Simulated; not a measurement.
Input file:

```
crystal:
  periodic: [false, false, false]
  atoms:
    - {symbol: C, position_ang: [-0.449893, 1.246109, 0.410721]}
    - {symbol: N, position_ang: [-0.126916, 0.003990, -0.199673]}
    - {symbol: B, position_ang: [-0.151025, -0.981570, -1.107097]}
    - {symbol: C, position_ang: [0.755221, -1.108469, 0.159762]}
    - {symbol: H, position_ang: [-0.886180, 1.090194, 1.403068]}
    - {symbol: H, position_ang: [0.445646, 1.864815, 0.531475]}
    - {symbol: H, position_ang: [-1.168942, 1.787283, -0.207028]}
    - {symbol: H, position_ang: [-0.618794, -1.339329, -2.134242]}
    - {symbol: H, position_ang: [0.456128, -1.705397, 1.023512]}
    - {symbol: H, position_ang: [1.827855, -0.908825, 0.122502]}
basis:
  gaussian: {orbitals: def2-TZVPP}
hamiltonian: {xc: pbe0, dispersion: d4}
output: {orbitals: {seedname: orbitals}}
```

Command:

```sh
dft run in.yaml --threads 2 --pin off --events-out ev --progress --plain --max-ram 4352MiB
```

Geometry: PBE0-D4/def2-TZVP.

Level of theory: RKS PBE0-D4/def2-TZVPP.

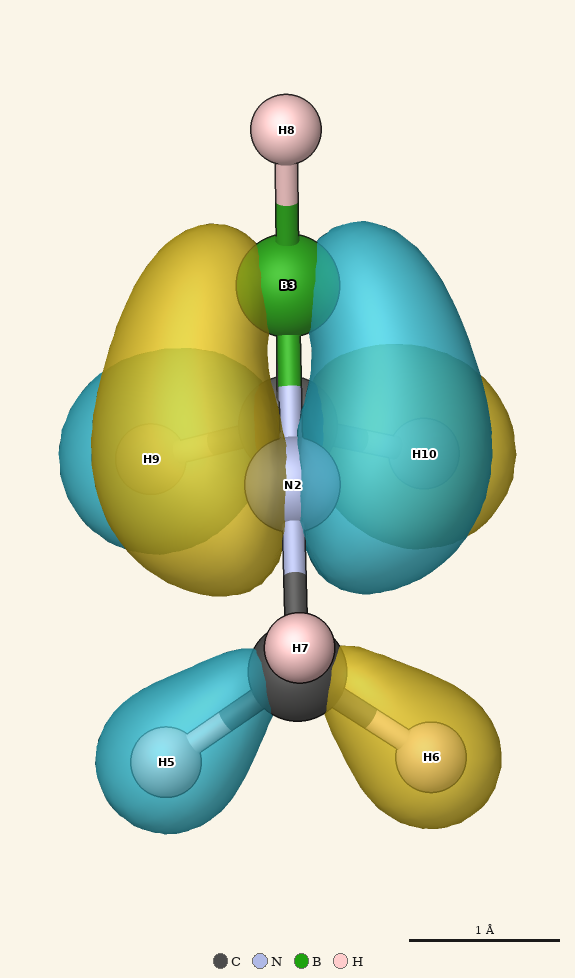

C2H6BN. The HOMO at ±0.15 Å⁻³ᐟ² (yellow and cyan are the two phases), seen at an oblique angle.

Describe this orbital and give its energy.

Its weight (Hirshfeld) is mainly on N2 (about 40 %), B3 (about 15 %), C4 (about 10 %), C1 (about 10 %), H10 (about 5 %) and H9 (about 5 %). Its energy is −7.21 eV.

Run time: the PBE0-D4/def2-TZVPP single point behind this (10 atoms in its input) took 2.2 s of wall time on 2 threads of Arm Neoverse V2. The host was shared with other jobs. The program was a development build.
